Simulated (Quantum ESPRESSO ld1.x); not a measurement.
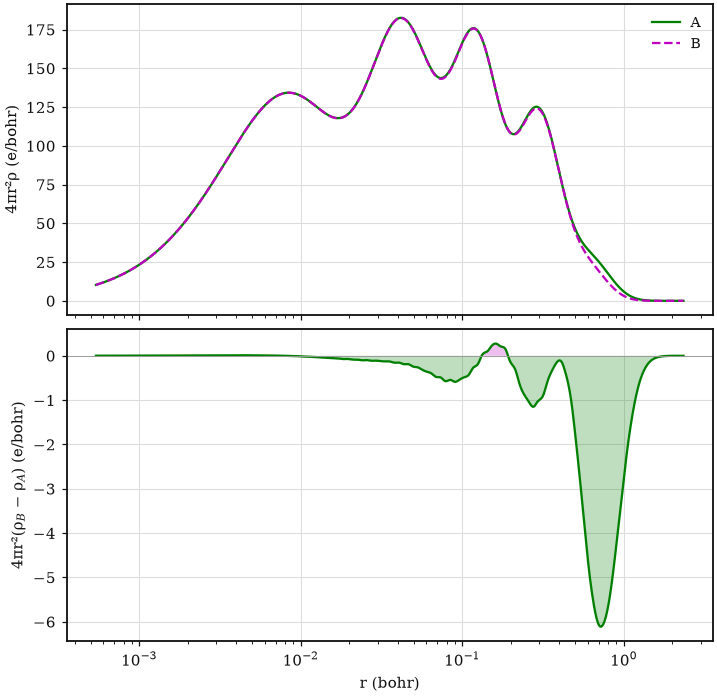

Two charge states of neptunium were computed: Np²³⁺ in [Xe] 4f14 5d2; Np²⁶⁺ in [Kr] 4d10 4f14 5s2 5p5. All numbers are computed, not measured: scalar-relativistic Kohn-Sham, relativistic LDA (MacDonald-Vosko exchange, VWN5 correlation), spin-unpolarised, spherical densities, point nucleus (Quantum ESPRESSO ld1.x 7.5).

The plot shows both radial densities and the radial density of run B less that of run A; on the logarithmic r axis, areas aren't charges.

### Assign A and B and describe the change of the density.

A is Np²³⁺ in [Xe] 4f14 5d2; B is Np²⁶⁺ in [Kr] 4d10 4f14 5s2 5p5. B holds hardly more charge than A anywhere and 3.0 electrons fewer where it is negative (most at r = 0.72 bohr), a net change of −3. The energy of B less that of A is 1994 eV.

Of two timed runs behind this, the shorter took 1.4 s of wall time and the longer 1.6 s, on one thread (processor not recorded).
